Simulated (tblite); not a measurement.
## CH3AlFN: energy and gradient calculation

The run: energy and gradient calculation of CH3AlFN. Method and program: GFN2-xTB, U-SCC (tblite 0.8.0).

A bond length was changed on purpose from its optimised value.

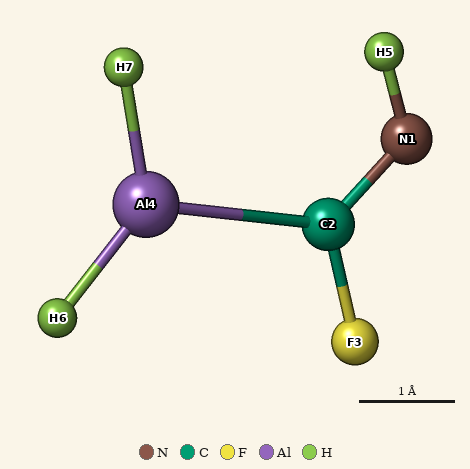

*The structure as given in the input (ball-and-stick view, seen at a tilt; atoms are numbered from 1 in the order of the input). Sticks mark near contacts.*

Input file (calc.py):
```python
# GFN2-xTB energy and gradient with ASE
import json
import numpy as np
from ase import Atoms
from ase.units import Bohr
from tblite.ase import TBLite
from ase.units import Hartree
from ase.units import Debye

molecule = Atoms(["N", "C", "F", "Al", "H", "H", "H"], positions=Bohr * np.array([
    [0.431629, -3.833973, 0.356682],
    [0.807930, -1.647843, 1.226126],
    [2.090903, -1.565205, 3.444230],
    [-0.428042, 2.200246, -0.517879],
    [-0.536837, -3.837903, -1.310548],
    [0.162687, 4.771823, 0.750637],
    [-1.883358, 1.904957, -3.039228],
]))
start = molecule.get_positions()

molecule.calc = TBLite(
    method="GFN2-xTB",
    charge=0,
    accuracy=0.1,
    spin_polarization=1.0,
    verbosity=0,
)
print(f"Potential energy: {molecule.get_potential_energy() / Hartree:.6f} Eh")
print(f"Dipole: {np.linalg.norm(molecule.get_dipole_moment()) / Debye:.4f} D")
for a, q in zip(molecule, molecule.get_charges()):
    print(f"{a.symbol}{a.index + 1} {q:+.4f}")
print("Forces (eV/angstrom):")
for a, F in zip(molecule, molecule.get_forces()):
    print(f"{a.symbol:<2} {F[0]:11.6f} {F[1]:11.6f} {F[2]:11.6f}")
json.dump(dict(energy=molecule.get_potential_energy(), forces=molecule.get_forces().tolist(), dipole=molecule.get_dipole_moment().tolist(), charges=molecule.get_charges().tolist(),
               symbols=molecule.get_chemical_symbols(), start=start.tolist(), final=molecule.positions.tolist()), open("results.json", "w"))
```

Hardware: 1 thread of Intel Xeon @ 2.70GHz, 189 GiB of memory available, shared host.

Launched with:
```bash
python calc.py
```

Output:
```
Potential energy: -12.324554 Eh
Dipole: 3.3946 D
N1 -0.2786
C2 +0.1374
F3 -0.1935
Al4 +0.4114
H5 +0.1668
H6 -0.1107
H7 -0.1328
Forces (eV/angstrom):
N    -0.044616    0.492215   -0.022926
C    -0.368608    1.027515   -0.537047
F    -0.138559    0.084168   -0.230712
Al    0.528688   -1.614038    0.756561
H     0.046705   -0.068614    0.071786
H    -0.012092    0.049706   -0.017861
H    -0.011518    0.029048   -0.019800
```

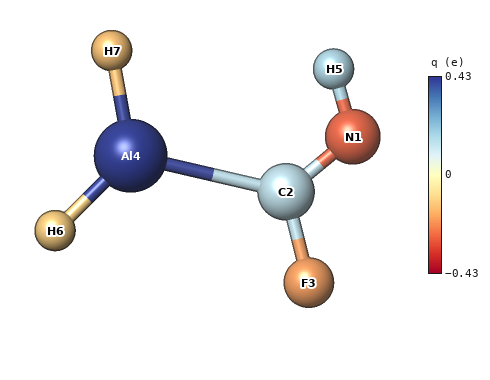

*Mulliken charges, as the colour of each atom (ball-and-stick view, seen at a tilt; atoms are numbered from 1 in the order of the input).*

By element: N −0.28, C +0.14, F −0.19, Al +0.41 and H −0.13 to +0.17 e.

Summary:

```csv
quantity,value
outcome,converged
total energy,−12.324554 hartree
largest force,1.859 eV/Å
dipole moment,3.39 D
peak memory,0.068 GiB
```

Cost: the tblite run behind this (7 atoms in its input) took 0.18 s of wall time on one thread of Intel Xeon at 2.7 GHz. The machine was shared with other jobs.
